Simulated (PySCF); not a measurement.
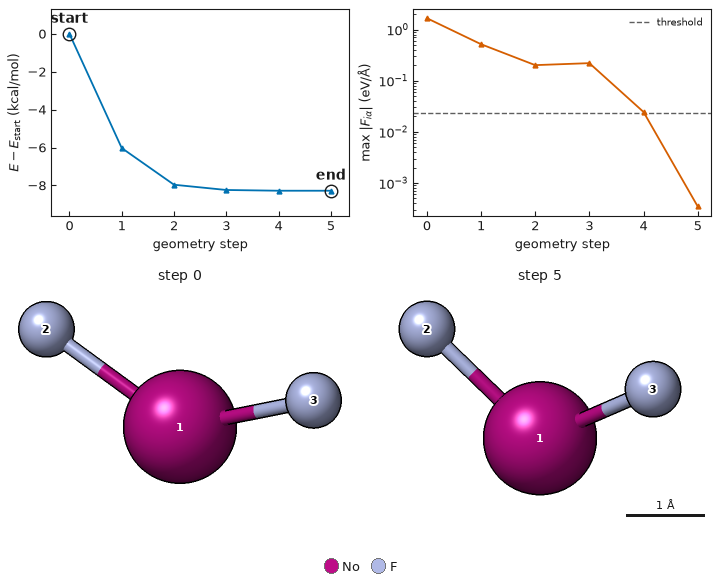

First and last geometry of a relaxation of NoF$_{2}$, with the history of the run. A ball-and-stick model, seen at a tilt.

Method: RKS PBE0, No Stuttgart RSC 1997 with ECP60, F def2-SVP; non-relativistic Hamiltonian with scalar-relativistic core potentials; density fitting in PySCF.

Input file:
```
mol = gto.M(atom='''
No     0.00000     0.00000    -0.11492
F      2.00800    -0.00000     0.78368
F     -2.00800     0.00000     0.78368''',
    basis={'No': 'Stuttgart RSC 1997', 'F': 'def2-SVP'},
    ecp={'No': 'Stuttgart RSC 1997'},
    charge=0, spin=0)
mf = dft.RKS(mol, xc='PBE0')
mf.grids.atom_grid = (50, 194)  # f atoms: at least (60, 302), unpruned
mf = mf.density_fit()  # No AutoAux, F def2-universal-JKFIT
mf.conv_tol = 1e-08; mf.max_cycle = 55
mf.kernel(dm0)
# quasi-Newton relaxation in Cartesian coordinates to a largest gradient under 0.00045 Eh/bohr, steps kept in the point group
```

Run as
```bash
OMP_NUM_THREADS=2 python run.py
```

### Did the run converge, and what did it change?

It converged. Over 5 geometry steps the energy falls by 8.28 kcal/mol. The largest force component goes from 1.7 to 0.00035 eV/Å. The largest moves after the best rigid fit, 0.32 Å, are those of F2 and F3. By element the largest moves are F 0.32 Å, No 0.17 Å. Some distances before and after: No1–F2 2.200 → 2.050 Å. Bond angles that change, for instance: F2–No1–F3 131.8° → 112.0°. The run took 29 s on 2 threads of Arm Neoverse V2, with other jobs on the host, peak memory 0.66 GiB.
